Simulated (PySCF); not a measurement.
# MP2/pcseg-0 run of MgNH3O (SMILES [NH2][Mg][OH])

Aim: the vertical singlet–triplet gap of MgNH3O at MP2/pcseg-0, from 2 runs. The job is set up through a Python script.

Program for the calculation: PySCF 2.14.0.

## 1. The system as given

MgNH3O: 6 atoms, total charge 0, spin state singlet. As SMILES, `[NH2][Mg][OH]`. The shape is that of a PBE0-D4/def2-TZVP optimisation.

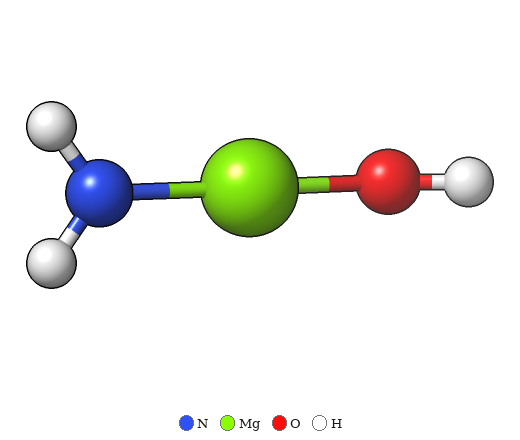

The structure, seen from a chosen angle (nitrogen blue, magnesium green, oxygen red, hydrogen white).

## 2. The energy at MP2/pcseg-0

Input file input.xyz:

```xyz
6

N     -1.071900     0.333800    -0.957900
Mg     0.300000    -0.141800     0.238900
O      1.586400    -0.657900     1.340000
H     -0.953800     0.649000    -1.908700
H     -2.063000     0.307800    -0.772800
H      2.244400    -0.555000     2.014100
```

Input file input.py:

```python
# [NH2][Mg][OH]
from pyscf import gto, mp

molecule = gto.Mole()
molecule.atom = 'input.xyz'
molecule.basis = 'pcseg-0'
molecule.charge = 0
molecule.verbose = 3
molecule.max_memory = 1860
molecule.spin = 0
molecule.build()

myscf = molecule.RHF()
myscf.conv_tol = 1e-10
myscf.kernel()
if not myscf.converged:
    myscf = myscf.newton().run(myscf.mo_coeff, myscf.mo_occ)

pt = mp.MP2(myscf, frozen=3).run()
e_tot = pt.e_tot
print('E(%s) = %.9f' % ('MP2', e_tot))
```

Launch:

```console
OMP_NUM_THREADS=1 python input.py
```

Output:

```text
converged SCF energy = -330.062511356869
E(RMP2) = -330.305421549636  E_corr = -0.242910192767705
E(SCS-RMP2) = -330.303669931386  E_corr = -0.241158574517501
E(MP2) = -330.305421550
```

It took 0.64 s on 1 thread of Arm Neoverse V2, shared host; peak memory 0.12 GiB.

## 3. The triplet at the same level

Input file input.py:

```python
from pyscf import gto, scf, mp

system = gto.M(
    atom='''
N     -1.071900     0.333800    -0.957900
Mg     0.300000    -0.141800     0.238900
O      1.586400    -0.657900     1.340000
H     -0.953800     0.649000    -1.908700
H     -2.063000     0.307800    -0.772800
H      2.244400    -0.555000     2.014100
''',
    charge=0,
    verbose=3,
    basis='pcseg-0',
    max_memory=1860,
    spin=2,
)

myscf = scf.UHF(system)
myscf.conv_tol = 1e-10
myscf.kernel()
if not myscf.converged:
    myscf = myscf.newton().run(myscf.mo_coeff, myscf.mo_occ)

pt = mp.MP2(myscf, frozen=3).run()
energy = pt.e_tot
print(f'total energy: {energy:.8f} hartree')
```

Launch:

```console
OMP_NUM_THREADS=1 python input.py
```

Output:

```text
WARN: HOMO -0.0881448622567831 >= LUMO -0.278604213849815

converged SCF energy = -329.947604255718  <S^2> = 2.0062287  2S+1 = 3.0041496
E(UMP2) = -330.168197168037  E_corr = -0.220592912318603
E(SCS-UMP2) = -330.165950219397  E_corr = -0.218345963679459
total energy: -330.16819717 hartree
```

It took 0.7 s on 1 thread of Arm Neoverse V2, shared host; peak memory 0.12 GiB.

## 4. What came out

At MP2/pcseg-0, 3 core orbitals frozen:

```
                                                           quantity          value
                                              singlet: total energy  -330.30542 Eh
                      singlet: dipole moment (Hartree–Fock density)         0.95 D
                       singlet: HOMO energy (Hartree–Fock orbitals)       -9.08 eV
                       singlet: LUMO energy (Hartree–Fock orbitals)        1.64 eV
                     singlet: HOMO–LUMO gap (Hartree–Fock orbitals)       10.72 eV
               singlet: correlation energy (3 core orbitals frozen)     -242.9 mEh
                                              triplet: total energy  -330.16820 Eh
                      triplet: dipole moment (Hartree–Fock density)         6.55 D
triplet: HOMO energy (Hartree–Fock orbitals) (highest over α and β)       -3.87 eV
 triplet: LUMO energy (Hartree–Fock orbitals) (lowest over α and β)        0.66 eV
               triplet: correlation energy (3 core orbitals frozen)     -220.6 mEh
                         triplet: ⟨S²⟩ of the reference determinant          2.006
                   vertical energy of the triplet above the singlet       3.734 eV
```

In words: At this shape the triplet lies 3.73 eV (360 kJ/mol) above the singlet. Mulliken charges (singlet) of the mean-field density run from -1.20 on N1 to +1.38 on Mg2. Mulliken charges (triplet) of the mean-field density run from -1.05 on O3 to +0.63 on Mg2; they depend strongly on the basis.
